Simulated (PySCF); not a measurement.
```xyz
4

F     0.0460    0.1773   -0.2248
H     0.4954   -0.4002    0.3502
C     1.4565   -1.6521    1.5968
O     1.9864   -2.3514    2.2924
```

Geometry: PBE0-D3(BJ)/def2-TZVPD.

Level of theory: wB97M-D3(BJ)/def2-TZVPD, SCF density, gas phase (PySCF 2.14.0).

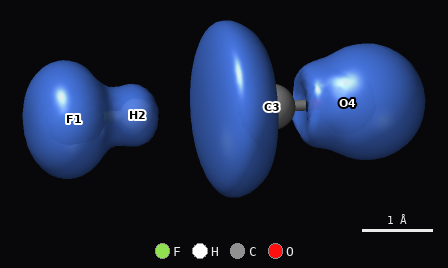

HF···CO (SMILES F.[C-]#[O+]). Isosurface of the ELF at 0.75 (blue), seen from one side. Core shells and regions of very low density are left out.

What do the ELF domains correspond to?

Answer. The ELF exceeds this value in one region on O in which the atom's valence shell and bonds are merged, one lobe on C, pointing away from the bonds (lone pairs) and one joined region spread over several atoms (F, H), in which their bonds and any lone pairs are merged.

Values along some short contacts:
C3···H2 (2.01 Å): the ELF dips to about 0.10 between them. C–O (1.12 Å): the ELF peaks at about 0.85 between the atoms; a short, multiple covalent bond.

Run time: the PySCF run behind this (4 atoms in its input) took 7.7 s on one thread of Intel Xeon 6975P-C, with a peak memory of 0.47 GiB. The host was shared with other jobs.
